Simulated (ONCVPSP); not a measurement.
**Pseudopotential generation for tungsten: ONCV, PBE**

Task: generate the file, and judge it by its errors in other configurations, its logarithmic derivatives, its ghosts and its cutoff.

The numbers are computed with ONCVPSP 4.0.1.1 (patched build) (PBE, scalar-relativistic, spin-unpolarised reference atom).

### 1 Settings

The settings as typed:

```json
{
  "element": "tungsten (W, Z = 74)",
  "type": "optimised norm-conserving Vanderbilt (ONCV)",
  "frozen core": "[Kr] 4d10",
  "valence charge": "28",
  "reference configuration": "4f13 5s2 5p6 5d5 6s2",
  "partial waves": "5s+6s: rc 1.70 bohr, ncon 5, nbas 8, qcut 6.2 1/bohr, 2 projectors; 5p: rc 2.05 bohr, ncon 4, nbas 7, qcut 7.6 1/bohr, 2 projectors, debl 3.8 Ha; 5d: rc 2.60 bohr, ncon 4, nbas 8, qcut 6.9 1/bohr, 2 projectors, debl 2.4 Ha; 4f: rc 0.85 bohr, ncon 5, nbas 10, qcut 19 1/bohr, 2 projectors, debl 3.3 Ha",
  "local potential": "polynomial inside 0.80 bohr (lpopt 4, dvloc0 0 Ha)",
  "core correction": "Teter function, fcfact 4.25, rcfact 1.75"
}
```

The nodes and maxima of the atom's own shells, from an earlier all-electron run, set the scale for the radii.

All-electron outer shells of the reference configuration (PBE, scalar-relativistic, ld1.x):

```tsv
shell	level (eV)	outermost node (bohr)	outermost maximum (bohr)
4d	-248.28	0.22	0.45
5s	-83.05	0.53	0.95
5p	-46.14	0.57	1.07
4f	-42.17	–	0.43
6s	-5.82	1.26	2.61
5d	-5.49	0.63	1.43
6p	-1.32	1.50	3.65
```

### 2 Generation

Contents of W.dat:

```
# ATOM AND REFERENCE CONFIGURATION
# atsym  z   nc   nv     iexc    psfile
  W 74.00    9    5        4      upf
#
#   n    l    f
    1    0    2.00
    2    0    2.00
    2    1    6.00
    3    0    2.00
    3    1    6.00
    3    2   10.00
    4    0    2.00
    4    1    6.00
    4    2   10.00
    4    3   13.00
    5    0    2.00
    5    1    6.00
    5    2    5.00
    6    0    2.00
#
# PSEUDOPOTENTIAL AND OPTIMIZATION
# lmax
    3
#
#   l,   rc,      ep,       ncon, nbas, qcut
    0    1.70    0.00    5    8    6.20
    1    2.05    0.00    4    7    7.60
    2    2.60    0.00    4    8    6.90
    3    0.85    0.00    5   10   19.00
#
# LOCAL POTENTIAL
# lloc, lpopt,  rc(5),   dvloc0
    4    4    0.80    0.00
#
# VANDERBILT-KLEINMAN-BYLANDER PROJECTORs
# l, nproj, debl
    0    2    1.70
    1    2    3.80
    2    2    2.40
    3    2    3.30
#
# MODEL CORE CHARGE
# icmod, fcfact, rcfact
    3    4.25    1.75
#
# LOG DERIVATIVE ANALYSIS
# epsh1, epsh2, depsh
   -5.00    5.00    0.04
#
# OUTPUT GRID
# rlmax, drl
    6.00    0.01
#
# TEST CONFIGURATIONS
# ncnf
    4
# nvcnf
#   n    l    f
    5
    4    3   14.00
    5    0    2.00
    5    1    6.00
    5    2    4.00
    6    0    2.00
#
    5
    4    3   14.00
    5    0    2.00
    5    1    6.00
    5    2    4.00
    6    0    1.00
#
    5
    4    3   14.00
    5    0    2.00
    5    1    6.00
    5    2    4.00
    6    0    0.00
#
    5
    4    3   14.00
    5    0    1.00
    5    1    6.00
    5    2    4.00
    6    0    2.00
#
```

The run is started by

```
$ oncvpsp.x < W.dat > W.out
```

The output, W.out (without the consistency checks and plot data):

```text
ONCVPSP  (Optimized Norm-Conservinng Vanderbilt PSeudopotential)
scalar-relativistic version 4.0.1.1, modified

#   n    l    f        energy (Ha)
    1    0    2.00    -2.5543657E+03
    2    0    2.00    -4.4119226E+02
    2    1    6.00    -3.8584390E+02
    3    0    2.00    -1.0195360E+02
    3    1    6.00    -8.5566231E+01
    3    2   10.00    -6.6728122E+01
    4    0    2.00    -2.1334177E+01
    4    1    6.00    -1.5947634E+01
    4    2   10.00    -9.1241776E+00
    4    3   13.00    -1.5498530E+00
    5    0    2.00    -3.0521192E+00
    5    1    6.00    -1.6954486E+00
    5    2    5.00    -2.0186831E-01
    6    0    2.00    -2.1398602E-01

Reference configufation results
  iterations    28
  all-electron total energy (Ha)   -1.61413108D+04

Begin loop to  construct optimized pseudo wave functions
and semi-local pseudopoentials for all angular momenta

Calculating optimized projector #   1

 for l=   0

    Fraction of norm inside rc  0.953923
    Optimizing pswf for qcut=   6.20 a_B^-1,  ecut=  19.23 Ha
    Residual kinetic energy error=  1.31D-03 Ha

    Energy error per electron        Cutoff
         Ha          eV             Ha
         0.01000     0.27211       15.01
         0.00100     0.02721       20.80
         0.00010     0.00272       54.43
         0.00001     0.00027       63.04

Calculating optimized projector #   2

 for l=   0

    Fraction of norm inside rc  0.065614
    Optimizing pswf for qcut=   6.20 a_B^-1,  ecut=  19.23 Ha
    Residual kinetic energy error=  5.35D-04 Ha

    Energy error per electron        Cutoff
         Ha          eV             Ha
         0.01000     0.27211       12.22
         0.00100     0.02721       17.88
         0.00010     0.00272       34.07
         0.00001     0.00027       64.18

   Wellstate for l =  1  n =  7
     eigenvalue =   2.1046
     asymptotic potential =   2.6046
     half-point radius =  3.3025

Calculating optimized projector #   1

 for l=   1

    Fraction of norm inside rc  0.957810
    Optimizing pswf for qcut=   7.60 a_B^-1,  ecut=  28.89 Ha
    Residual kinetic energy error=  4.01D-08 Ha

    Energy error per electron        Cutoff
         Ha          eV             Ha
         0.01000     0.27211        9.56
         0.00100     0.02721       12.31
         0.00010     0.00272       14.50
         0.00001     0.00027       16.31

Calculating optimized projector #   2

 for l=   1

    Fraction of norm inside rc  0.219193
    Optimizing pswf for qcut=   7.60 a_B^-1,  ecut=  28.89 Ha
    Residual kinetic energy error=  6.17D-07 Ha

    Energy error per electron        Cutoff
         Ha          eV             Ha
         0.01000     0.27211        8.96
         0.00100     0.02721       12.40
         0.00010     0.00272       22.47
         0.00001     0.00027       25.81

   Wellstate for l =  2  n =  8
     eigenvalue =   2.1981
     asymptotic potential =   2.6981
     half-point radius =  5.2520

Calculating optimized projector #   1

 for l=   2

    Fraction of norm inside rc  0.812385
    Optimizing pswf for qcut=   6.90 a_B^-1,  ecut=  23.84 Ha
    Residual kinetic energy error=  4.96D-09 Ha

    Energy error per electron        Cutoff
         Ha          eV             Ha
         0.01000     0.27211       10.59
         0.00100     0.02721       13.75
         0.00010     0.00272       16.42
         0.00001     0.00027       18.64

Calculating optimized projector #   2

 for l=   2

    Fraction of norm inside rc  0.177518
    Optimizing pswf for qcut=   6.90 a_B^-1,  ecut=  23.84 Ha
    Residual kinetic energy error=  6.16D-08 Ha

    Energy error per electron        Cutoff
         Ha          eV             Ha
         0.01000     0.27211       11.36
         0.00100     0.02721       14.84
         0.00010     0.00272       17.75
         0.00001     0.00027       19.96

   Wellstate for l =  3  n =  5
     eigenvalue =   1.7501
     asymptotic potential =   2.2501
     half-point radius =  2.2972

Calculating optimized projector #   1

 for l=   3

    Fraction of norm inside rc  0.840990
    Optimizing pswf for qcut=  19.02 a_B^-1,  ecut= 180.79 Ha
    Residual kinetic energy error=  7.47D-04 Ha

    Energy error per electron        Cutoff
         Ha          eV             Ha
         0.01000     0.27211      157.84
         0.00100     0.02721      177.84
         0.00010     0.00272      523.81
         0.00001     0.00027      606.63

Calculating optimized projector #   2

 for l=   3

    Fraction of norm inside rc  0.049972
    Optimizing pswf for qcut=  19.02 a_B^-1,  ecut= 180.79 Ha
    Residual kinetic energy error=  2.26D-04 Ha

    Energy error per electron        Cutoff
         Ha          eV             Ha
         0.01000     0.27211      143.94
         0.00100     0.02721      167.72
         0.00010     0.00272      210.39
         0.00001     0.00027      450.47

Construct Vanderbilt / Kleinmman-Bylander projectors

B matrix Hermiticity error, ll=   0
   1   2    3.9529E-04

  Orthonormal projector coefficients  2.0905E+01  2.7938E+00

B matrix Hermiticity error, ll=   1
   1   2   -5.8986E-04

  Orthonormal projector coefficients  1.4029E+01  1.4163E+00

B matrix Hermiticity error, ll=   2
   1   2    1.6136E-04

  Orthonormal projector coefficients -4.0486E+01  3.8599E+00

B matrix Hermiticity error, ll=   3
   1   2    1.1029E-03

  Orthonormal projector coefficients -4.4807E+01 -1.3566E+01

Model core correction analysis
  based on d2Exc/dn_idn_j

d2excae - all-electron derivatives

   -2.629890D-02   -1.137228D-02   -7.905222D-03   -2.794394D-03
   -8.670315D-04
   -1.137214D-02   -2.893205D-02   -2.517099D-02   -1.140792D-02
   -1.599622D-03
   -7.905133D-03   -2.517101D-02   -2.507544D-02   -1.493837D-02
   -2.459435D-03
   -2.794372D-03   -1.140794D-02   -1.493838D-02   -1.779358D-02
   -1.169112D-02
   -8.670225D-04   -1.599531D-03   -2.459138D-03   -1.168957D-02
   -2.371432D-02

d2excps - pseudofunction derivatives with no core correction

   -5.047058D-02   -1.803577D-02   -1.230070D-02   -2.897843D-03
   -1.476472D-03
   -1.803577D-02   -2.805544D-02   -2.505405D-02   -1.175452D-02
   -1.545621D-03
   -1.230069D-02   -2.505414D-02   -2.439974D-02   -1.485547D-02
   -2.553498D-03
   -2.897827D-03   -1.175457D-02   -1.485545D-02   -1.825490D-02
   -1.173153D-02
   -1.476481D-03   -1.545541D-03   -2.553206D-03   -1.173000D-02
   -2.370617D-02

rms 2nd derivative error    5.345009E-03

rmatch, rhocmatch    0.6535   50.4449

Teter function model core charge with specified parameters

d2excps - pseudofunction derivatives with core correction

   -3.147071D-02   -1.079658D-02   -7.595984D-03   -2.093984D-03
   -8.677114D-04
   -1.079658D-02   -1.847953D-02   -1.748218D-02   -9.561576D-03
   -1.068326D-03
   -7.595966D-03   -1.748215D-02   -1.832396D-02   -1.293460D-02
   -2.209772D-03
   -2.093965D-03   -9.561524D-03   -1.293453D-02   -1.744857D-02
   -1.166071D-02
   -8.677024D-04   -1.068223D-03   -2.209479D-03   -1.165916D-02
   -2.365356D-02

rms 2nd derivative error    3.562691E-03

Pseudoatom total energy -369.519374

Diagnostic tests using Vanderbilt-Kleinman-Bylander pseudopotentials
  1 or more projectors used as specified by nproj input data

   l    rcore       rmatch      e in        delta e   norm test  slope test

   0   1.7019242   1.7535983  -3.0521192  -0.0000033   1.0001697   1.0001565
   0   1.7019242   1.7535983  -0.2139860   0.0000059   1.0000390   1.0000201

   1   2.0609886   2.1235647  -1.6954486   0.0000005   1.0001367   1.0001332
   1   2.0609886   2.1235647   2.1045514   0.0000283   1.0002032   1.0002032

   2   2.6025365   2.6815552  -0.2018683   0.0000018   1.0000318   1.0000431
   2   2.6025365   2.6815552   2.1981317   0.0000211   1.0001802   1.0001802

   3   0.8503044   0.8761215  -1.5498530  -0.0000112   1.0005573   1.0005606
   3   0.8503044   0.8761215   1.7501470   0.0000453   1.0009481   1.0009481

 Testing for bound ghosts
   n   l    E NL Schr. Eq   E Basis Diag.   E Cutoff

   1   0       -3.052122       -3.052114     91.38
       0                       -1.026970     91.38  WARNING - GHOST(-)
   2   0       -0.213980       -0.168410     91.38

   2   1       -1.695448       -1.695404     52.91

       2                      -35.552295     50.95  WARNING - GHOST(-)
   3   2       -0.201866       -0.201623     50.95

   4   3       -1.549864       -1.548276    845.41

 Testing for highly-localized positive-energy ghosts
       l    <radius>/rc     E Basis Diag.   E Cutoff

       1        0.645035        5.791624     52.91  WARNING - GHOST(+)

Test configuration 0

   n   l     f        eae           eps        diff
   1   0  2.0000-2554.36565046
   2   0  2.0000 -441.19225839
   2   1  6.0000 -385.84389984
   3   0  2.0000 -101.95359552
   3   1  6.0000  -85.56623130
   3   2 10.0000  -66.72812157
   4   0  2.0000  -21.33417675
   4   1  6.0000  -15.94763392
   4   2 10.0000   -9.12417756
   4   3 13.0000   -1.54985301   -1.54986423   -1.12D-05
   5   0  2.0000   -3.05211919   -3.05212247   -3.28D-06
   5   1  6.0000   -1.69544858   -1.69544803    5.49D-07
   5   2  5.0000   -0.20186831   -0.20186649    1.82D-06
   6   0  2.0000   -0.21398602   -0.21398011    5.91D-06

    Total energies and differences
      AE_ref= -1.61413108D+04  AE_tst= -1.61413108D+04  dif=  0.00D+00
      PS_ref= -3.69519374D+02  PS_tst= -3.69519374D+02  dif=  3.16D-10
      PSP excitation error= -3.16D-10

Test configuration 1

   n   l     f        eae           eps        diff
   1   0  2.0000-2554.01648257
   2   0  2.0000 -440.81249975
   2   1  6.0000 -385.46869021
   3   0  2.0000 -101.52222840
   3   1  6.0000  -85.13576036
   3   2 10.0000  -66.30236720
   4   0  2.0000  -20.94403960
   4   1  6.0000  -15.57010256
   4   2 10.0000   -8.76214472
   4   3 14.0000   -1.22032709   -1.20550433    1.48D-02
   5   0  2.0000   -2.90589091   -2.88942439    1.65D-02
   5   1  6.0000   -1.58764932   -1.57628586    1.14D-02
   5   2  4.0000   -0.16464925   -0.16781327   -3.16D-03
   6   0  2.0000   -0.20995059   -0.20731773    2.63D-03

    Total energies and differences
      AE_ref= -1.61413108D+04  AE_tst= -1.61425134D+04  dif= -1.20D+00
      PS_ref= -3.69519374D+02  PS_tst= -3.70710999D+02  dif= -1.19D+00
      PSP excitation error= -1.09D-02

Test configuration 2

   n   l     f        eae           eps        diff
   1   0  2.0000-2554.29339267
   2   0  2.0000 -441.08744223
   2   1  6.0000 -385.74369191
   3   0  2.0000 -101.79738334
   3   1  6.0000  -85.41091876
   3   2 10.0000  -66.57739252
   4   0  2.0000  -21.21929772
   4   1  6.0000  -15.84531711
   4   2 10.0000   -9.03722917
   4   3 14.0000   -1.49534176   -1.48450059    1.08D-02
   5   0  2.0000   -3.18114191   -3.16558320    1.56D-02
   5   1  6.0000   -1.86379527   -1.85269738    1.11D-02
   5   2  4.0000   -0.43098130   -0.43419893   -3.22D-03
   6   0  1.0000   -0.44766545   -0.44457824    3.09D-03

    Total energies and differences
      AE_ref= -1.61413108D+04  AE_tst= -1.61421869D+04  dif= -8.76D-01
      PS_ref= -3.69519374D+02  PS_tst= -3.70387301D+02  dif= -8.68D-01
      PSP excitation error= -8.18D-03

Test configuration 3

   n   l     f        eae           eps        diff
   1   0  2.0000-2554.61257383
   2   0  2.0000 -441.40399517
   2   1  6.0000 -386.06033646
   3   0  2.0000 -102.11383988
   3   1  6.0000  -85.72738216
   3   2 10.0000  -66.89373317
   4   0  2.0000  -21.53583630
   4   1  6.0000  -16.16181158
   4   2 10.0000   -9.35356450
   4   3 14.0000   -1.81143461   -1.80489898    6.54D-03
   5   0  2.0000   -3.49679521   -3.48228564    1.45D-02
   5   1  6.0000   -2.17922323   -2.16849906    1.07D-02
   5   2  4.0000   -0.73062511   -0.73408969   -3.46D-03

    Total energies and differences
      AE_ref= -1.61413108D+04  AE_tst= -1.61416107D+04  dif= -3.00D-01
      PS_ref= -3.69519374D+02  PS_tst= -3.69814070D+02  dif= -2.95D-01
      PSP excitation error= -5.18D-03

Test configuration 4

   n   l     f        eae           eps        diff
   1   0  2.0000-2554.58536243
   2   0  2.0000 -441.36044808
   2   1  6.0000 -386.01785690
   3   0  2.0000 -102.05953080
   3   1  6.0000  -85.67322978
   3   2 10.0000  -66.84015425
   4   0  2.0000  -21.48413993
   4   1  6.0000  -16.11069236
   4   2 10.0000   -9.30185719
   4   3 14.0000   -1.75113938   -1.75186368   -7.24D-04
   5   0  1.0000   -3.39232747   -3.38400241    8.33D-03
   5   1  6.0000   -2.04806283   -2.04411217    3.95D-03
   5   2  4.0000   -0.54395292   -0.54768817   -3.74D-03
   6   0  2.0000   -0.49537087   -0.49330956    2.06D-03

    Total energies and differences
      AE_ref= -1.61413108D+04  AE_tst= -1.61393742D+04  dif=  1.94D+00
      PS_ref= -3.69519374D+02  PS_tst= -3.67581906D+02  dif=  1.94D+00
      PSP excitation error= -8.45D-04
```

Run time: 8.8 s. Hardware: 1 thread of Neoverse-N1, shared host.

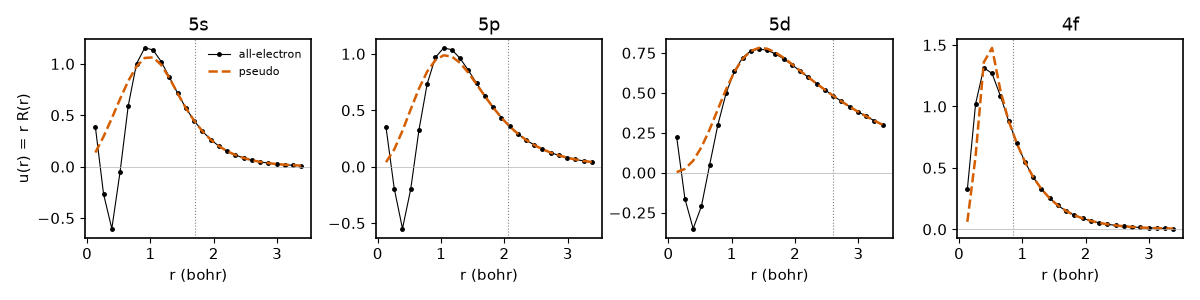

All-electron and pseudo partial waves (5s, 5p, 5d, 4f), with the matching radii dotted. The curves join 26 sampled radii, too few to resolve the innermost nodes.

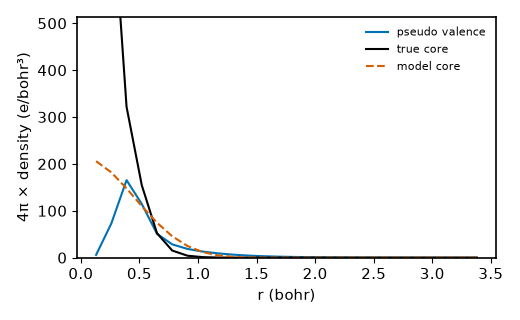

Valence density, true core and model core. The true core is left out near the nucleus, where the program caps it.

### 3 Transferability, from the output's test configurations

Excitation and ionisation energies from 4f13 5s2 5p6 5d5 6s2, with the error of the potential.

```csv
valence configuration,charge,ΔE all-electron (eV),error AE − PS (meV)
4f14 5s2 5p6 5d4 6s2,0,-32.722,-297
4f14 5s2 5p6 5d4 6s1,+1,-23.840,-223
4f14 5s2 5p6 5d4 6s0,+2,-8.160,-141
4f14 5s1 5p6 5d4 6s2,+1,52.698,-23
```

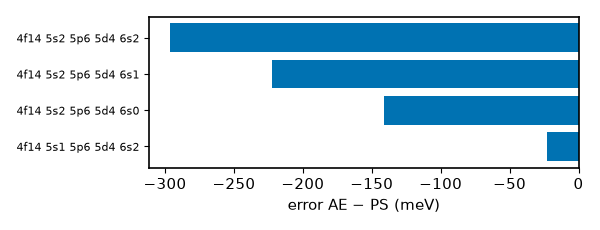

Error of the potential in each test configuration.

### 4 Scattering by logarithmic derivatives

Taken from the files of the generation run. The phase is arctan(r·R′/R) of the radial function R, unwrapped, with energies in Ha. A pole is an energy at which the radial function vanishes at the test radius. The pseudo phase is shifted by a multiple of π to meet the all-electron one at the reference energy. Levels narrower than the energy grid can be missing from the poles. The last column is the largest difference on the grid between −0.5 and +0.5 Ha.

```tsv
channel	radius (bohr)	reference (Ha)	poles AE	poles PS	window around the reference with phases within 0.05 rad (Ha)	largest difference near zero (rad)
s	1.72	-0.21	-2.65	-2.65, -1.00	above -1.0	0.000
p	2.09	-1.70	-1.47, 4.26	-1.47, 4.19	the whole range	0.002
d	2.63	-0.20	0.06, 3.26	0.06, 3.26	below 4.9	0.000
f	0.86	-1.55	0.40	0.40	the whole range	0.000
```

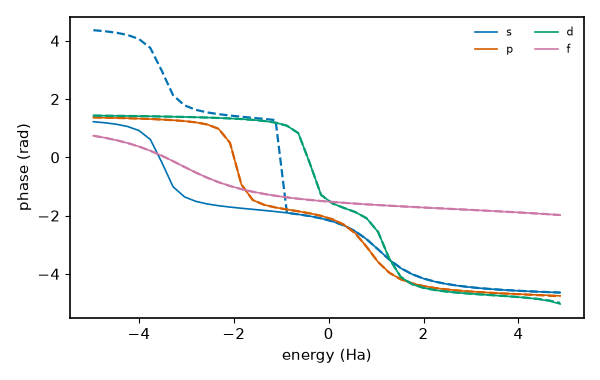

All-electron (solid) and pseudo (dashed) phases against energy.

### 5 Plane-wave cutoff and ghosts

Read off the output, the cutoffs (Ha) at which the residual kinetic energy of the hardest occupied pseudo-wave falls to 1 and 0.1 mHa per electron: 178 Ha and 524 Ha.

The program's own ghost test: GHOST(-) flagged for s at -27.9 eV, d at -967.4 eV; GHOST(+) flagged for p at 157.6 eV.

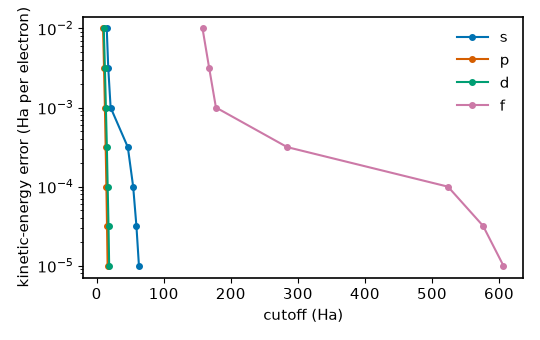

Convergence profile of the first projector's wave in each channel.

### 6 Results

```
                                                quantity                               value
  cutoffs for 1 and 0.1 mHa per electron, occupied waves                   178 Ha and 524 Ha
                                            bound ghosts     s at -27.95 eV, d at -967.43 eV
                                          GHOST(+) flags                         p at 158 eV
                            largest test error (AE − PS)  -297 meV, for 4f14 5s2 5p6 5d4 6s2
largest phase difference near zero energy, channels read                           0.002 rad
 rms error of d²Exc/dn², without and with the model core                   5.35 and 3.56 mHa
```

It has a bound ghost (s, d), a state that the atom doesn't have, and that rules the file out. By total energies transferability is poor: the largest error is 297 meV on 32.7 eV, for 4f14 5s2 5p6 5d4 6s2. The potential is very hard: the looser tolerance needs 178 Ha. The tighter tolerance needs 524 Ha, and converged work needs a cutoff nearer that. At the looser tolerance the 4f wave is the slowest; 5s needs 21 Ha. Near zero energy the phases of the channels with partial waves agree within 0.002 rad. The pseudo curves have a pole with no partner nearby in the atom's: s at -1.00 Ha. The program also flags highly localised states, GHOST(+) (p).
